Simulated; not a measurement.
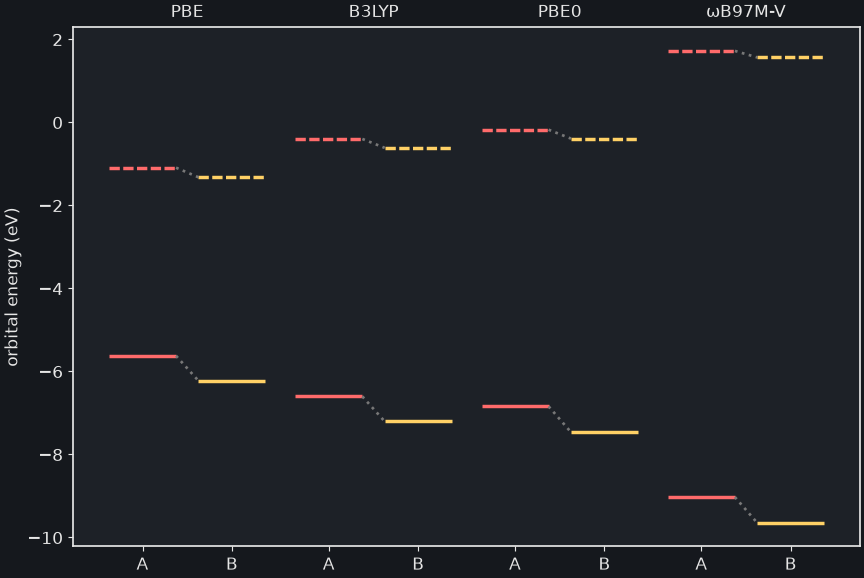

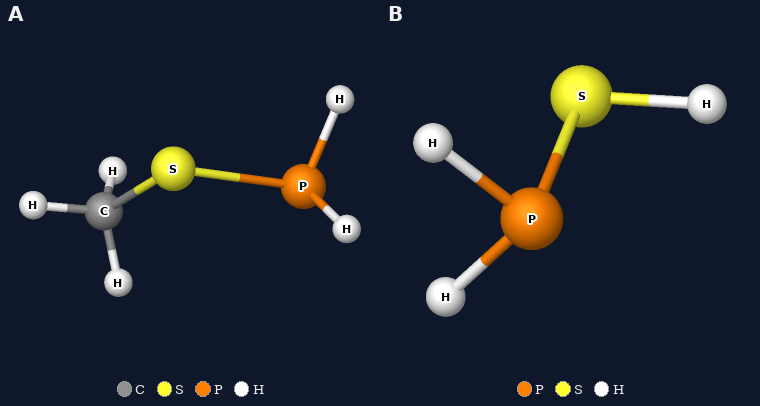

One change: A, CH₅PS (SMILES CSP), becomes B, PH₃S (SMILES PS). CH₃ on S is replaced by H. HOMO (solid) and LUMO (dashed) computed in def2-TZVPP at PBE0-D4/def2-TZVP geometries, both minima by their frequencies, gas phase. Empty levels above zero depend strongly on the basis.

**What does the change do to HOMO and LUMO?**

PBE: the HOMO falls by 0.60 eV, the LUMO falls by 0.23 eV, and the separation goes from 4.53 to 4.90 eV. B3LYP: the HOMO falls by 0.60 eV, the LUMO falls by 0.21 eV, and the separation goes from 6.20 to 6.59 eV. PBE0: the HOMO falls by 0.62 eV, the LUMO falls by 0.21 eV, and the separation goes from 6.66 to 7.07 eV. ωB97M-V: the HOMO falls by 0.62 eV, the LUMO falls by 0.16 eV, and the separation goes from 10.75 to 11.21 eV.

**Do the functionals agree on the effect?**

They agree on the direction for both levels; the HOMO shift lies between −0.62 and −0.60 eV and the LUMO shift between −0.23 and −0.16 eV, while the separations themselves differ by up to 6.3 eV between functionals.
